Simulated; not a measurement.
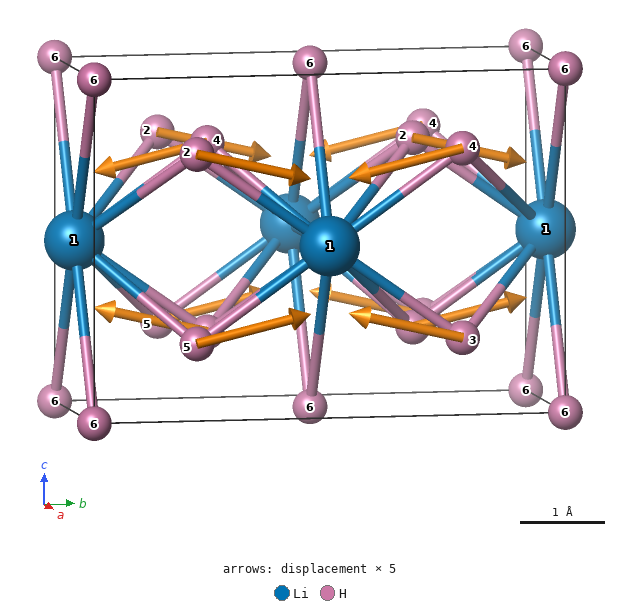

This is a relaxation of crystalline LiH₅ (a generated structure, set up in Cmmm). The starting structure is drawn; orange arrows show the displacements (the part carried along by the change of the cell is left out), magnified 5 times.

A ball-and-stick model of the conventional cell (2 times the calculation's cell), seen slightly off an axis. Lengths and directions refer to the drawn axes.

All numbers below come from DFT PBE, scalar-relativistic, plane waves, PAW. Set-up: plane-wave cutoff 420 eV; k-point mesh 16 × 16 × 10; occupations gaussian; smearing width 0.1 eV; no spin polarisation; cell and atoms relaxed; force threshold 0.01 eV/Å; at most 80 steps.

Question: Atoms of which element are displaced furthest, and by how much?

Answer: Hydrogen: up to 0.29 Å, against 0.00 Å for lithium.

Question: What happened in the run?

Answer: After 25 accepted moves (33 points after the start) the energy has fallen by 54.7 meV per atom. Largest force component: 0.073 eV/Å at the start, 0.00021 eV/Å at the end. The pressure goes from −0.33 to 0.01 GPa. The line search rejected the trial steps at points 1, 11, 13, 22, 31 of the run, counted from 0. At 3 points the geometry stayed and the basis and grid were re-selected for the new cell (energy shift of 10.1 meV per atom at most each time). The largest moves relative to the cell, 0.29 Å, are those of H2, H3, H4 and H5. H3 goes along [0 −2 1]. Li stays in place. The drawn cell changes as follows: a 2.395 → 2.174 Å (−9.2 %), b 5.789 → 9.223 Å (+59.3 %), c 4.168 → 3.600 Å (−13.6 %); the volume changes by +24.9 %. Near-neighbour distances that change, for instance: Li1–H2 2.085 → 2.701 Å, Li1–H2 (another image) 1.995 → 2.497 Å, Li1–H6 2.404 → 2.103 Å, Li1–Li1 2.395 → 2.174 Å. The space group stays Cmmm (No. 65). Cost: 4.4 min on 1 thread of Arm Neoverse V2, on a shared host, peak memory 0.45 GiB.
